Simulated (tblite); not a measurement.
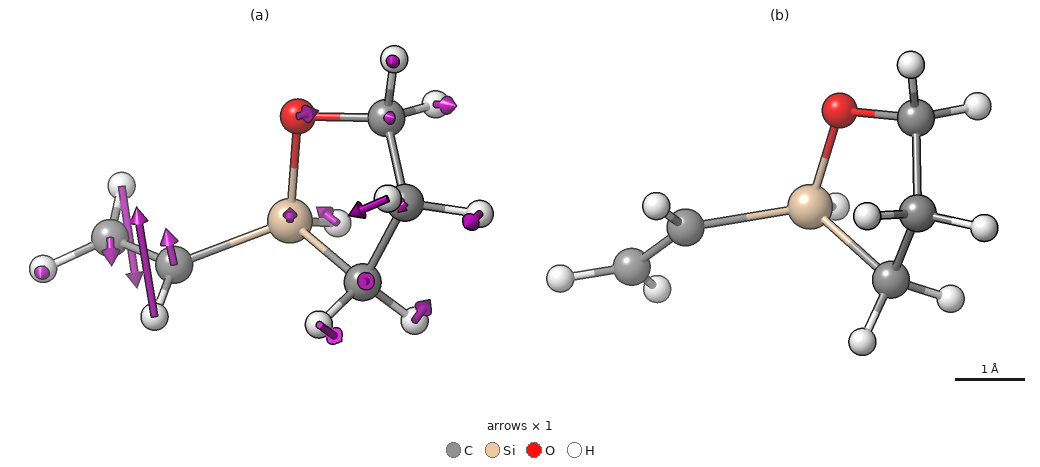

The structure of C$_{5}$H$_{10}$OSi before (left) and after (right) a relaxation, at one scale. The purple arrows give the displacements, at their true length.

The picture is a ball-and-stick view, seen at a tilt.

Level of theory: GFN2-xTB geometry optimisation, gas phase in tblite 0.8.0. 

Question: What changed between the two?

Answer: Over 147 geometry steps the energy falls by 16.6 kcal/mol. The atom that moves furthest after the best rigid fit is an H atom (1.70 Å). Largest moves by element: H 1.70 Å, C 0.58 Å, O 0.40 Å, Si 0.25 Å. Some distances before and after: O–Si 1.728 → 1.639 Å, C–Si 1.820 → 1.877 Å, C–C 1.479 → 1.529 Å, C–H 1.127 → 1.093 Å. Bond angles that change, for instance: Si–O–C 101.1° → 113.6°, Si–C–H 108.7° → 116.0°, H–C–H 114.4° → 107.3°. Among other motions, torsion angles change about C–Si by about 70°.

Run time: the GFN2-xTB geometry optimisation behind this (17 atoms in its input) took 1.7 s on one thread of Arm Neoverse N1, with a peak memory of 0.18 GiB. The host was shared with other jobs, which can slow a run.
